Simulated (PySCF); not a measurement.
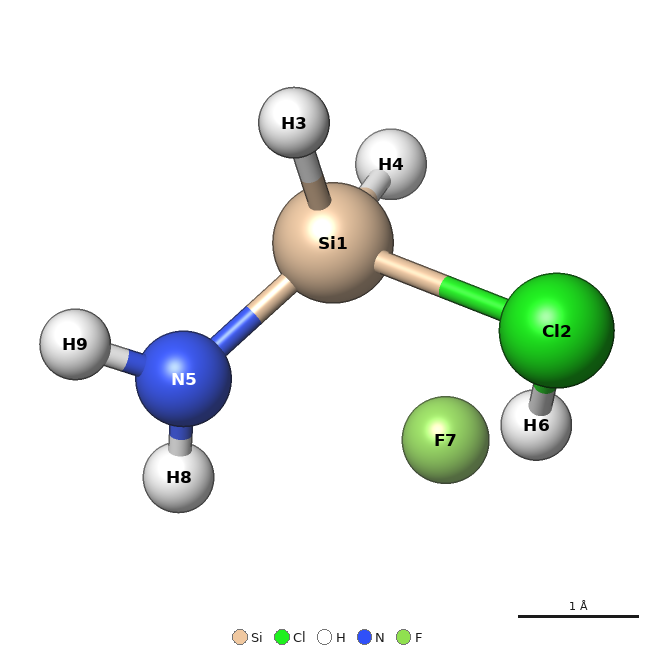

The picture comes from a calculation with PySCF.

Geometry: start.

What are the angles Cl2–Si1–H3, Cl2–Si1–H4, Cl2–Si1–N5, H3–Si1–N5, H4–Si1–N5, Si1–Cl2–H6, Si1–N5–H8, Si1–N5–H9?

```tsv
angle	degrees
Cl2–Si1–H3	92.9
Cl2–Si1–H4	106.6
Cl2–Si1–N5	108.8
H3–Si1–N5	102.2
H4–Si1–N5	130.3
Si1–Cl2–H6	70.5
Si1–N5–H8	120.6
Si1–N5–H9	120.6
```

The PBE0-D4/def2-SVP run behind this (9 atoms in its input) took 58 s of wall time on 4 threads of AMD EPYC 7B13. The host was shared with other jobs.
